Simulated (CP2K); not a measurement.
# SiF2 (SMILES F[Si]F) at B3LYP/6-31G(d) (spherical functions)

Aim: the vertical ionisation energy of SiF2 at B3LYP/6-31G* (spherical functions), from 2 runs. 

Program for the calculation: CP2K 2026.2.

5 further runs of the same task are left out: 1 that didn't finish, 4 set aside as unsound or not needed.

## Step 1: Starting point

The species is SiF2 (3 atoms), meant as a singlet with charge 0. SMILES: `F[Si]F`. The coordinates come from a PBE0-D4/def2-TZVP relaxation.

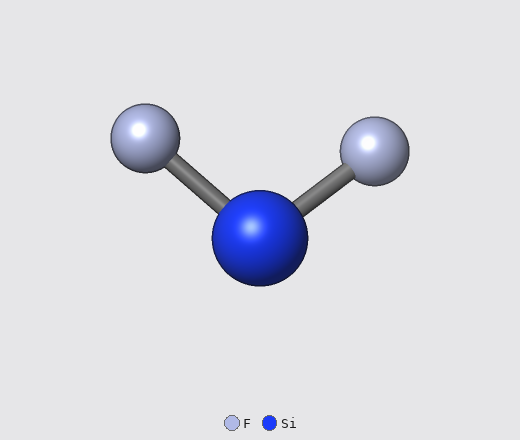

The structure, seen from a chosen angle (fluorine light blue, silicon blue).

## Step 2: The energy at B3LYP/6-31G(d) (spherical functions)

molecule.xyz reads:

```xyz
3

F      0.166300     1.246800     0.229400
Si    -0.594900    -0.046400    -0.330100
F      0.428600    -1.200400     0.100700
```

molecule.inp reads:

```
&FORCE_EVAL
 METHOD QS
 &DFT
  BASIS_SET_FILE_NAME ./6_31gs.basis
  POTENTIAL_FILE_NAME POTENTIAL
  CHARGE 0
  MULTIPLICITY 1
  &QS
   METHOD GAPW
   EPS_DEFAULT 1.0E-10
  &END QS
  &MGRID
   CUTOFF 280
   REL_CUTOFF 50
   NGRIDS 4
  &END MGRID
  &POISSON
   PERIODIC NONE
   POISSON_SOLVER MULTIPOLE
  &END POISSON
  &SCF
   SCF_GUESS ATOMIC
   EPS_SCF 1.0E-07
   MAX_SCF 150
   ADDED_MOS 10
   &DIAGONALIZATION
    ALGORITHM STANDARD
   &END DIAGONALIZATION
   &MIXING
    METHOD DIRECT_P_MIXING
    ALPHA 0.4
   &END MIXING
  &END SCF
  &XC
   &XC_FUNCTIONAL
    &HYB_GGA_XC_B3LYP
    &END HYB_GGA_XC_B3LYP
   &END XC_FUNCTIONAL
   &HF
    FRACTION 0.2
    &SCREENING
     EPS_SCHWARZ 1.0E-10
     SCREEN_ON_INITIAL_P F
    &END SCREENING
    &INTERACTION_POTENTIAL
     POTENTIAL_TYPE COULOMB
    &END INTERACTION_POTENTIAL
    &MEMORY
     MAX_MEMORY 1050
    &END MEMORY
   &END HF
  &END XC
  &PRINT
   &MOMENTS
    PERIODIC F
    REFERENCE COM
    MAX_MOMENT 1
   &END MOMENTS
   &MO ON
    ENERGIES T
    OCCUPATION_NUMBERS T
    NDIGITS 6
    &EACH
     QS_SCF 0
    &END EACH
    ADD_LAST NUMERIC
   &END MO
   &LOWDIN ON
   &END LOWDIN
   &HIRSHFELD OFF
   &END HIRSHFELD
  &END PRINT
 &END DFT
 &SUBSYS
  &CELL
   ABC [angstrom] 8 9.4 7.6
   PERIODIC NONE
  &END CELL
  &TOPOLOGY
   COORD_FILE_NAME molecule.xyz
   COORD_FILE_FORMAT XYZ
   &CENTER_COORDINATES
   &END CENTER_COORDINATES
  &END TOPOLOGY
  &KIND F
   BASIS_SET 6-31Gs
   POTENTIAL ALL
   LEBEDEV_GRID 194
   RADIAL_GRID 100
  &END KIND
  &KIND Si
   BASIS_SET 6-31Gs
   POTENTIAL ALL
   LEBEDEV_GRID 194
   RADIAL_GRID 100
  &END KIND
 &END SUBSYS
&END FORCE_EVAL

&GLOBAL
 PROJECT molecule
 RUN_TYPE ENERGY
 PRINT_LEVEL MEDIUM
&END GLOBAL
```

Launch:

```bash
$ OMP_NUM_THREADS=1 cp2k.psmp -i molecule.inp > molecule.out 2>&1
```

Log:

```text
CP2K| version string:                                       CP2K version 2026.2
[...]
 GLOBAL| Method name                                                        CP2K
[...]
 GLOBAL| Run type                                                         ENERGY
[...]
 DFT| Spin restricted Kohn-Sham (RKS) calculation                            RKS
 DFT| Multiplicity                                                             1
[...]
 DFT| Charge                                                                   0
[...]
 FUNCTIONAL| HYB_GGA_XC_B3LYP:
[...]
 QS| Method:                                                                GAPW
[...]
 QS| Density cutoff [a.u.]:                                                140.0
[...]
 QS| Relative density cutoff [a.u.]:                                        25.0
[...]
                             - Atoms:                                          3
[...]
                             - Spherical basis functions:                     46
[...]
 Number of electrons:                                                         32
[...]
     1 P_Mix/Diag. 0.40E+00    1.6     0.26312693      -489.3494547041 -4.89E+02
[...]
    13 DIIS/Diag.  0.11E-06    0.6     0.00000003      -489.2540385144  0.00E+00
  *** SCF run converged in    13 steps ***
[...]
  Overlap energy of the core charge distribution:               0.00000006045143
  Self energy of the core charge distribution:               -334.78718661432390
  Core Hamiltonian energy:                                   -171.05702947907778
  Hartree energy:                                              44.53844046485351
  Exchange-correlation energy:                                -10.46131877273894
  Hartree-Fock Exchange energy:                                -8.11074347406525
[...]
                     Mulliken Population Analysis
 #  Atom  Element  Kind  Atomic population                           Net charge
       1     F        1          9.381179                             -0.381179
       2     Si       2         13.237852                              0.762148
       3     F        1          9.380969                             -0.380969
 # Total charge                             32.000000                  0.000000
[...]
  Dipole moment [Debye]
    X= -0.7654227E+00 Y= -0.6330394E-01 Z= -0.4222929E+00  Total=      0.8764762
 ENERGY| Total FORCE_EVAL ( QS ) energy [hartree]           -489.254038514444630
[...]
```

Wall time 10 s (1 thread of Arm Neoverse V2, shared host); peak memory 0.39 GiB.

## Step 3: The doublet cation

run.inp reads:

```
&GLOBAL
  PROJECT run
  RUN_TYPE ENERGY
  PRINT_LEVEL MEDIUM
&END GLOBAL

&FORCE_EVAL
  METHOD QS
  &DFT
    BASIS_SET_FILE_NAME ./6_31gs.basis
    POTENTIAL_FILE_NAME POTENTIAL
    CHARGE 1
    MULTIPLICITY 2
    UKS T
    &QS
      METHOD GAPW
      EPS_DEFAULT 1.0E-10
    &END QS
    ! real-space grids
    &MGRID
      CUTOFF 280
      REL_CUTOFF 50
      NGRIDS 4
    &END MGRID
    &POISSON
      PERIODIC NONE
      POISSON_SOLVER MULTIPOLE
    &END POISSON
    ! SCF settings
    &SCF
      SCF_GUESS ATOMIC
      EPS_SCF 1.0E-06
      MAX_SCF 40
      &OT
        MINIMIZER CG
        PRECONDITIONER FULL_ALL
      &END OT
      &OUTER_SCF
        EPS_SCF 1.0E-06
        MAX_SCF 5
      &END OUTER_SCF
    &END SCF
    ! exchange and correlation
    &XC
      &XC_FUNCTIONAL
        &HYB_GGA_XC_B3LYP
        &END HYB_GGA_XC_B3LYP
      &END XC_FUNCTIONAL
      ! exact exchange
      &HF
        FRACTION 0.2
        &SCREENING
          EPS_SCHWARZ 1.0E-10
        &END SCREENING
        &MEMORY
          MAX_MEMORY 1050
        &END MEMORY
      &END HF
    &END XC
    &PRINT
      &MOMENTS
        PERIODIC F
        REFERENCE COM
        MAX_MOMENT 1
      &END MOMENTS
      &MO_CUBES
        NLUMO 5
        NHOMO -1
        WRITE_CUBE F
      &END MO_CUBES
      &LOWDIN ON
      &END LOWDIN
      &HIRSHFELD OFF
      &END HIRSHFELD
    &END PRINT
  &END DFT
  ! atoms, cell and kinds
  &SUBSYS
    ! box in angstrom
    &CELL
      ABC 8 9.4 7.6
      PERIODIC NONE
    &END CELL
    &COORD
      F      0.166300     1.246800     0.229400
      Si    -0.594900    -0.046400    -0.330100
      F      0.428600    -1.200400     0.100700
    &END COORD
    &TOPOLOGY
      &CENTER_COORDINATES
      &END CENTER_COORDINATES
    &END TOPOLOGY
    &KIND F
      BASIS_SET 6-31Gs
      POTENTIAL ALL
      LEBEDEV_GRID 194
      RADIAL_GRID 100
    &END KIND
    &KIND Si
      BASIS_SET 6-31Gs
      POTENTIAL ALL
      LEBEDEV_GRID 194
      RADIAL_GRID 100
    &END KIND
  &END SUBSYS
&END FORCE_EVAL
```

Launch:

```bash
$ OMP_NUM_THREADS=1 cp2k.psmp run.inp > run.out
```

Log:

```text
CP2K| version string:                                       CP2K version 2026.2
[...]
 GLOBAL| Method name                                                        CP2K
[...]
 GLOBAL| Run type                                                         ENERGY
[...]
 DFT| Spin unrestricted (spin-polarized) Kohn-Sham calculation               UKS
 DFT| Multiplicity                                                             2
[...]
 DFT| Charge                                                                   1
[...]
 FUNCTIONAL| HYB_GGA_XC_B3LYP:
[...]
 QS| Method:                                                                GAPW
[...]
 QS| Density cutoff [a.u.]:                                                140.0
[...]
 QS| Relative density cutoff [a.u.]:                                        25.0
[...]
                             - Atoms:                                          3
[...]
                             - Spherical basis functions:                     46
[...]
 Number of electrons:                                                         16
[...]
     1 OT CG       0.15E+00    2.1     0.55317671      -426.2572197730 -4.26E+02
[...]
     9 OT CG       0.24E+00    1.2     0.00000045      -488.8538883394 -2.73E-10
  *** SCF run converged in     9 steps ***
[...]
  Overlap energy of the core charge distribution:               0.00000006045143
  Self energy of the core charge distribution:               -334.78718661432390
  Core Hamiltonian energy:                                   -171.58098062627144
  Hartree energy:                                              45.21542147932421
  Exchange-correlation energy:                                -10.19809558316241
  Hartree-Fock Exchange energy:                                -8.04181694531195
[...]
                     Mulliken Population Analysis
 #  Atom  Element  Kind  Atomic population (alpha,beta) Net charge  Spin moment
       1     F        1         4.675536     4.555973    -0.231508     0.119563
       2     Si       2         6.648927     5.887770     1.463303     0.761157
       3     F        1         4.675538     4.556257    -0.231795     0.119280
 # Total charge and spin       16.000000    15.000000     1.000000     1.000000
[...]
  Dipole moment [Debye]
    X= -0.3726693E+01 Y= -0.2926091E+00 Z= -0.2070683E+01  Total=      4.2733581
[...]
 HOMO - LUMO gap [eV] :    4.873534
 ENERGY| Total FORCE_EVAL ( QS ) energy [hartree]           -488.853888339376738
[...]
```

It took 92 s on 1 thread of Arm Neoverse V2, shared host; peak memory 0.46 GiB.

## Step 4: Outcome

At B3LYP/6-31G* (spherical functions):

| quantity | value |
| --- | --- |
| singlet SiF2: total energy | -489.25404 Eh |
| singlet SiF2: dipole moment | 0.88 D |
| singlet SiF2: HOMO energy | -7.82 eV |
| singlet SiF2: LUMO energy | -1.99 eV |
| singlet SiF2: HOMO–LUMO gap | 5.83 eV |
| doublet cation: total energy | -488.85389 Eh |
| doublet cation: HOMO energy (highest over α and β) | -17.40 eV |
| doublet cation: LUMO energy (lowest over α and β) | -13.92 eV |
| doublet cation: ⟨S²⟩ | 0.752 |
| vertical ionisation energy (to the doublet cation) | 10.889 eV |

The vertical ionisation energy comes to 10.89 eV (251 kcal/mol). The negative HOMO energy of the first species, 7.82 eV, lies 3.07 eV below that difference.
